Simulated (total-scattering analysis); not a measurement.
# Heat capacity and thermal expansion of Cu₃Au-type AlNi₃

500 atoms of Cu₃Au-type AlNi₃ were heated step by step at zero pressure. The method: classical molecular dynamics, EAM Ni-Al-H potential (Angelo, Moody and Baskes, Modell. Simul. Mater. Sci. Eng. 3, 289 (1995)). Each point is an average over 5.2 ps; the energy holds the mean potential energy and 3/2 kT of motion.

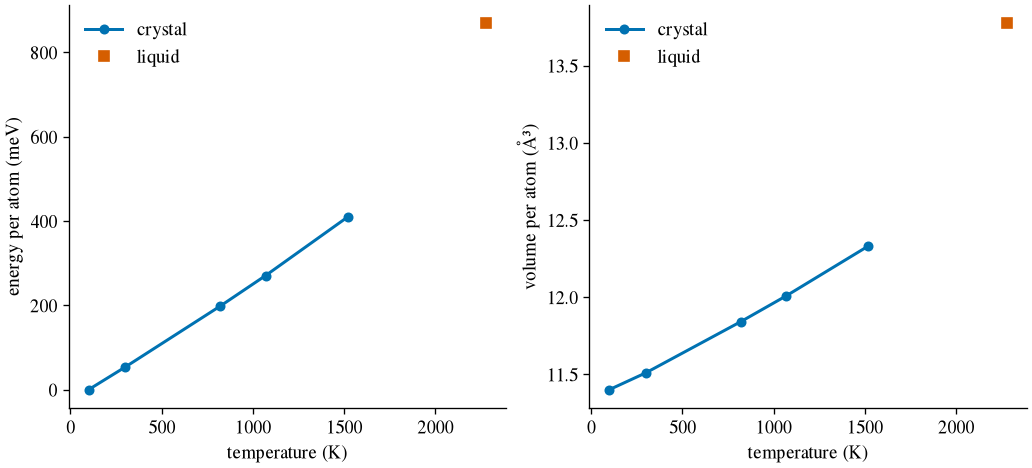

In the crystal the energy rises in a nearly straight line. Up to 820 K its slope is 3.20 k per atom (k is Boltzmann's constant). Classical mechanics gives 3 k for atoms on harmonic springs, half in motion and half in the springs: the rule of Dulong and Petit. The small difference comes from forces that aren't quite harmonic. Quantum effects, which this run leaves out, would lower it at low temperature. The volume per atom grows with it. A straight line up to 820 K means a linear expansion coefficient of 18 × 10⁻⁶ per K (a third of the relative slope of the volume). That is this potential's value, not a measured one. The crystal still holds at 1520 K, and the run at 2280 K is liquid. A periodic crystal has no surface where melting could begin and overheats, so these runs only say that the potential's melting point lies below 2280 K. Against the crystal's line, carried on to 2280 K, the liquid lies about 224 meV per atom higher and takes 7 % more room.

```
T (K)    state  energy from the first point (meV/atom)  volume (Å³/atom)
  100  crystal                                     0.0            11.401
  300  crystal                                    53.5            11.510
  820  crystal                                   197.9            11.841
 1070  crystal                                   270.7            12.009
 1520  crystal                                   409.7            12.332
 2280   liquid                                   869.1            13.774
```

Values given without a source come from calculations.

Run time: 35 s on 1 thread of Intel Xeon 6975P-C (Granite Rapids), shared host (LAMMPS, dynamics of 58008 steps in all, AlNi3, 500 atoms).
